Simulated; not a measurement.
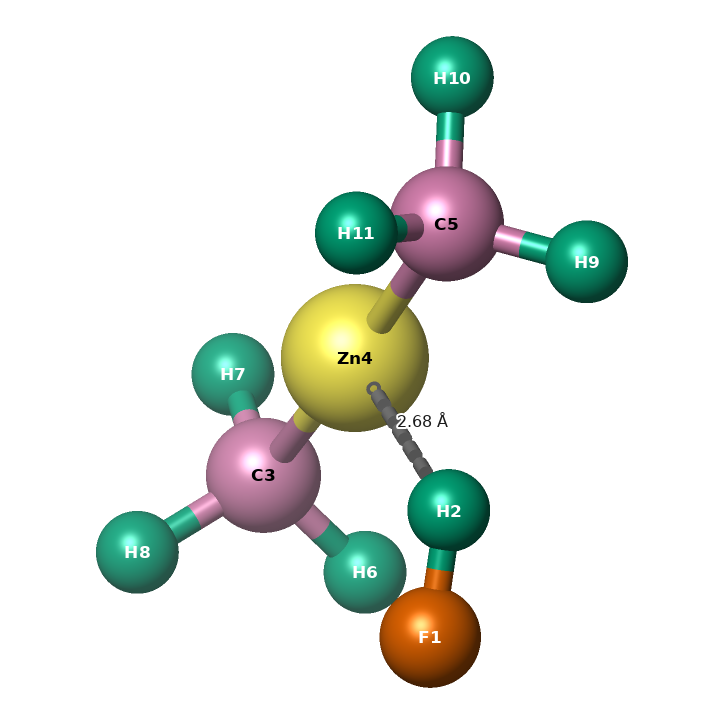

Two molecules or ions; the broken line marks their closest contact (measured against van der Waals radii). Geometry: a pair of rigid molecules at a changed separation. Program: an electronic-structure code.

Q: Which two species are they?

A: HF and C2H6Zn (`F.[CH3][Zn][CH3]`).

Give the counterpoise-corrected interaction energy (kJ/mol, monomers kept as in the pair) with ωB97M-V/def2-TZVPPD; PBE-D4/def2-TZVPPD; PBE0-D4/def2-TZVPPD; r2SCAN-D4/def2-TZVPPD.

| level | interaction energy (kJ/mol) |
| --- | --- |
| ωB97M-V/def2-TZVPPD | −16.1 |
| PBE-D4/def2-TZVPPD | −16.2 |
| PBE0-D4/def2-TZVPPD | −16.1 |
| r2SCAN-D4/def2-TZVPPD | −18.8 |

Cost: 12 timed runs behind this (inputs of 2 to 11 atoms) needed 1.6 to 3.5 s of wall time each (median 2.2 s), on one NVIDIA H100 GPU, with 2 threads (processor not recorded). Some GPUs were shared, and the program was a development build.
